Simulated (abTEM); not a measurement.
# How MgSc diffracts electrons along [001]

MgSc (space group Pm3̄m, No. 221), a = 3.593 Å. A parallel beam of 300 keV electrons enters along [001]; the intensities behind ever thicker crystals come from a multislice simulation (abTEM), averaged over 3 snapshots of vibrating atoms. Each diffracted beam stands for itself alone; its equivalents by symmetry are as strong.

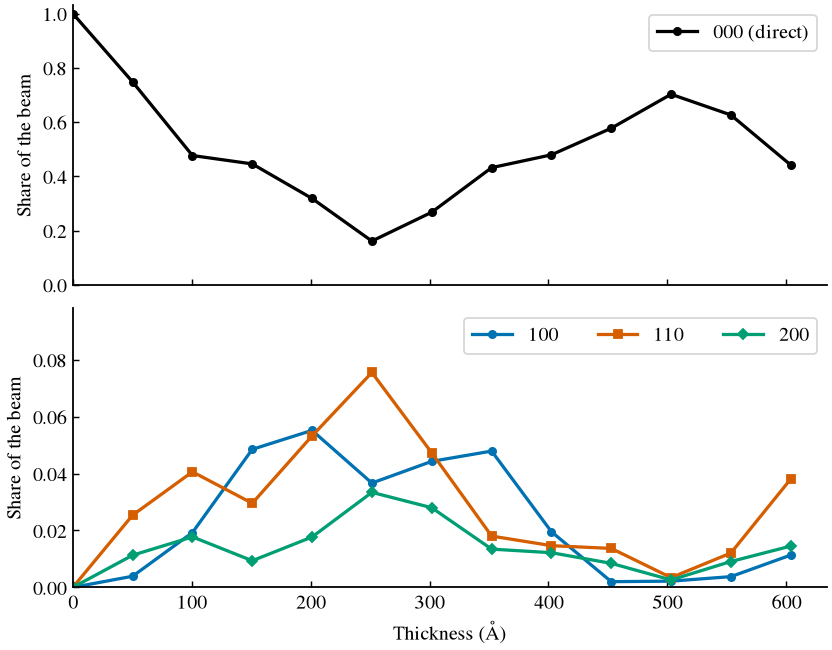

The direct beam falls to 16 % near 252 Å and is back at 70 % near 503 Å. Electrons scatter so strongly that those in the diffracted beams are scattered back again; in thick crystals intensity swings to and fro between the beams. The strongest diffracted beam, 110, reaches 7.6 % at 252 Å. The points lie 50 Å apart, so quicker swings would not show. Whether MgSc takes this structure at room conditions isn't tested here.

The run (abTEM, diffraction pattern, MgSc) took 42 s on 1 thread of Arm Neoverse V1, shared host.
